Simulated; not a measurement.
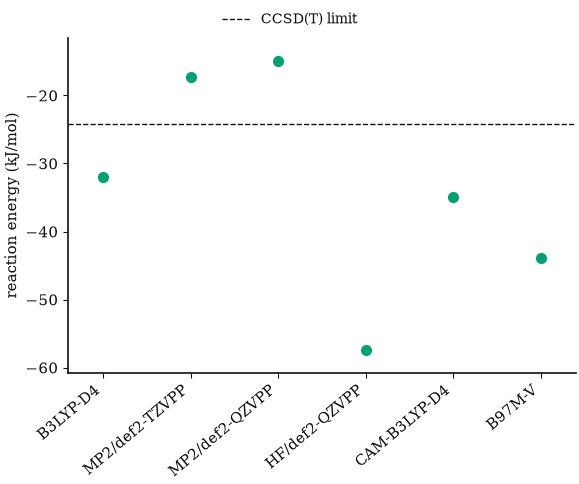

Electronic reaction energy of C₂H₉NOSiZn (C[N](C)[Zn][O][SiH3]) + H₂ ([H][H]) → ZnSiH₄O ([SiH3][O][ZnH]) + C₂H₇N (CNC) (SMILES in brackets) at several levels (functionals in def2-TZVPP unless a basis is named), isolated molecules at PBE0-D4 triple-zeta geometries, minima by their frequencies, no zero-point or thermal terms. The line is frozen-core CCSD(T) at the basis limit (MP2 extrapolated from triple and quadruple zeta, plus CCSD(T) less MP2 in a smaller set). Choice of cores on heavy atoms: Zn/Cu 3s3p. The distance of MP2/def2-TZVPP and MP2/def2-QZVPP to the limit includes basis error.

Q: Which level comes closest to the line (CCSD(T) limit), and which misses most?

A: Closest MP2/def2-TZVPP (−17.3 kJ/mol), against −24.2 kJ/mol; farthest HF/def2-QZVPP (−57.4 kJ/mol).

Q: What range do the values span, the line included?

A: From −57.4 kJ/mol (HF/def2-QZVPP) to −14.9 kJ/mol (MP2/def2-QZVPP).

Caveats: no scalar relativity up to krypton; one conformer of each flexible molecule.
